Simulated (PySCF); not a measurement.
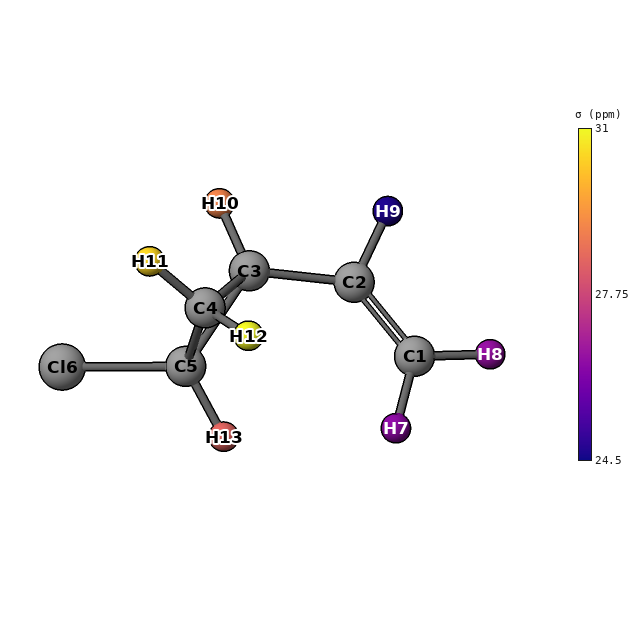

Atoms are coloured by their isotropic NMR shieldings (H only, the others grey). Geometry: a frame of a GFN2-xTB molecular-dynamics simulation, not a minimum. Method: GIAO PBE0/pcSseg-1 NMR shielding, non-relativistic, gas phase (PySCF 2.14.0).

Give the isotropic NMR shieldings of the H atoms atom by atom.

```json
{"atom": "H7", "σ (ppm)": "26.41"}
{"atom": "H8", "σ (ppm)": "26.54"}
{"atom": "H9", "σ (ppm)": "24.69"}
{"atom": "H10", "σ (ppm)": "29.05"}
{"atom": "H11", "σ (ppm)": "30.45"}
{"atom": "H12", "σ (ppm)": "30.93"}
{"atom": "H13", "σ (ppm)": "28.42"}
```

The PBE0/pcSseg-1 NMR shielding run behind this (13 atoms in its input) needed 11 s on one thread of Arm Neoverse V2, with a peak memory of 0.72 GiB. The host was shared with other jobs.
